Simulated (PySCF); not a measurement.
# Atomic calculation, with input and output: Np⁵⁶⁺

Np⁵⁶⁺, configuration 1s2 2s2 2p6 3s2 3p6 3d10 4s2 4p6 4d1, multiplicity 2. Computed at this level: unrestricted r2SCAN, even-tempered 17s11p8d4f3g, non-relativistic, point nucleus (PySCF).

Input:
```python
from pyscf import gto, scf, dft, mp, cc
mol = gto.M(atom="Np 0 0 0", charge=56, spin=1, symmetry="D2h",
            basis=gto.etbs([(0, 17, 8, 2.5), (1, 11, 10, 2.5), (2, 8, 10, 2.5), (3, 4, 42, 2.7), (4, 3, 63, 2.7)]))
mf = dft.UKS(mol, xc="R2SCAN")
mf.irrep_nelec = {'Ag': (6, 6), 'B1g': (2, 1), 'B2g': (1, 1), 'B3g': (1, 1), 'B1u': (3, 3), 'B2u': (3, 3), 'B3u': (3, 3)}
mf.kernel()
```

The script is an equivalent of what the driver set up; the driver started from orbitals of its own, so the log can be shorter than this script's would be, and it computed the properties (radii, ⟨L²⟩, response) afterwards. It held the occupations shell by shell, which the script's counts by irreducible representation don't always enforce.

Hardware: 1 thread of Arm Neoverse N1, 40 GiB of memory available, shared host.

Launched within a batch (the task file carries these settings):
```bash
OMP_NUM_THREADS=1 python <driver script> TASK.json OUT
```

Log (extracts):
```
damping factor = 0
level_shift factor = 0
DIIS = <class 'pyscf.scf.diis.CDIIS'>
diis_start_cycle = 1
diis_space = 10
diis_damp = 0
SCF conv_tol = 1e-09
SCF conv_tol_grad = None
number electrons alpha = 19  beta = 18
XC functionals = R2SCAN
    J. W. Furness, A. D. Kaplan, J. Ning, J. P. Perdew, and J. Sun.,  J. Phys. Chem. Lett. 11, 8208-8215 (2020)
    J. W. Furness, A. D. Kaplan, J. Ning, J. P. Perdew, and J. Sun.,  J. Phys. Chem. Lett. 11, 9248-9248 (2020)
    J. W. Furness, A. D. Kaplan, J. Ning, J. P. Perdew, and J. Sun.,  J. Phys. Chem. Lett. 11, 8208-8215 (2020)
    J. W. Furness, A. D. Kaplan, J. Ning, J. P. Perdew, and J. Sun.,  J. Phys. Chem. Lett. 11, 9248-9248 (2020)
cycle= 1 E= -23898.8652343324  delta_E= -0.0127  |g|= 0.0518  |ddm|= 0.103
cycle= 2 E= -23898.8652576616  delta_E= -2.33e-05  |g|= 0.00547  |ddm|= 0.00338
cycle= 3 E= -23898.8652578565  delta_E= -1.95e-07  |g|= 0.000318  |ddm|= 0.000332
cycle= 4 E= -23898.865257857  delta_E= -5.53e-10  |g|= 1.76e-05  |ddm|= 1.66e-05
converged SCF energy = -23898.865257857  <S^2> = 0.75017887  2S+1 = 2.0001789
```

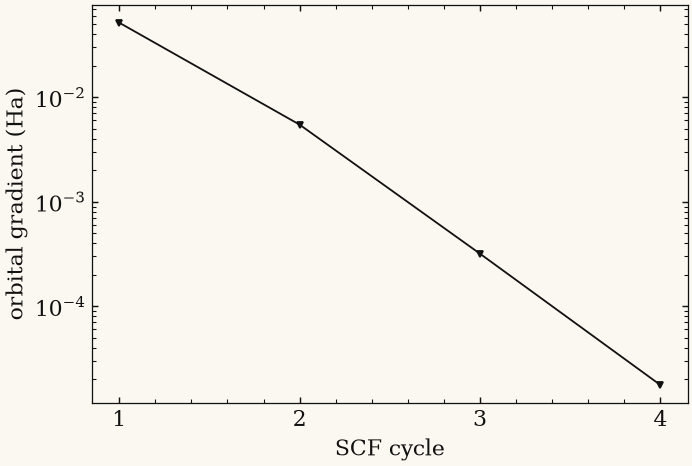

Fig. 1: Convergence: orbital gradient against the SCF cycle. The residual falls at every step. It goes from 0.052 to 1.8×10⁻⁵ in 4 steps.

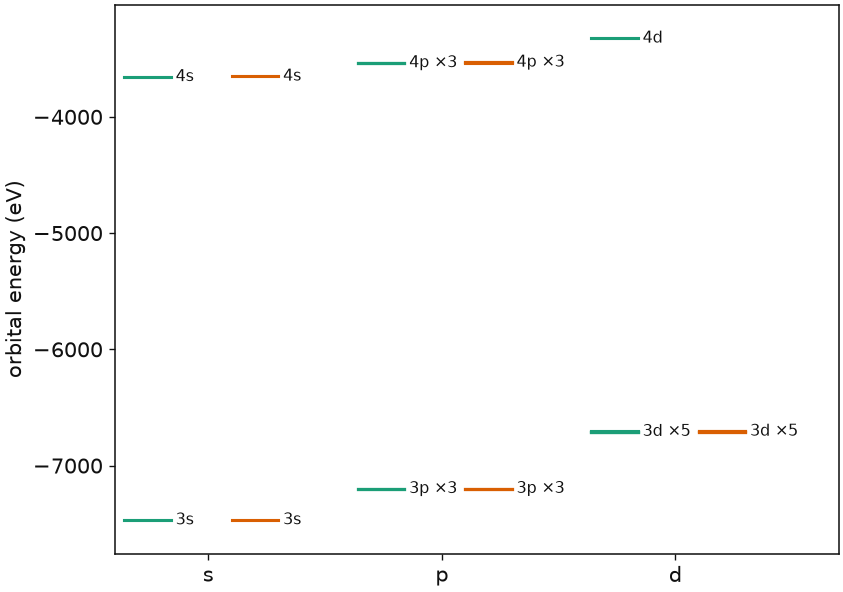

Fig. 2: Orbital energies of the mean field, from the top down to −7469 eV, by angular momentum, α spin at the left of each column and β at the right; ×n counts the orbitals under one label. The highest filled orbital is 4d α at −3324 eV, the lowest empty one d α at −3322 eV.

Summary:

- outcome: converged
- total energy: −23898.8653 hartree
- kinetic energy: 23898.3082 hartree
- ⟨S²⟩: 0.750
- ⟨L²⟩: 6.00
- SCF iterations: 4
- wall time: 10 s

Remarks:

Relativity is left out, which matters for an atom this heavy.
